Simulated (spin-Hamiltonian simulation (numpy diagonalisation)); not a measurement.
# V³⁺: resonance fields against angle

Each point is a computed resonance of V³⁺ at 94 GHz for one direction of the field in the zx plane. Spin S = 1; g = 1.9602; D = −14500 MHz; E = −1450 MHz. Nuclei are left out.

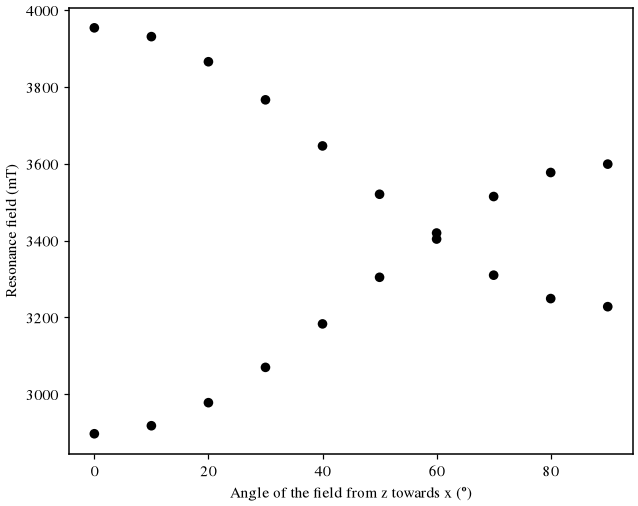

A spin of 1 has two allowed transitions in a strong field. With the field along z the lines run from 2897.2 to 3954.3 mT.
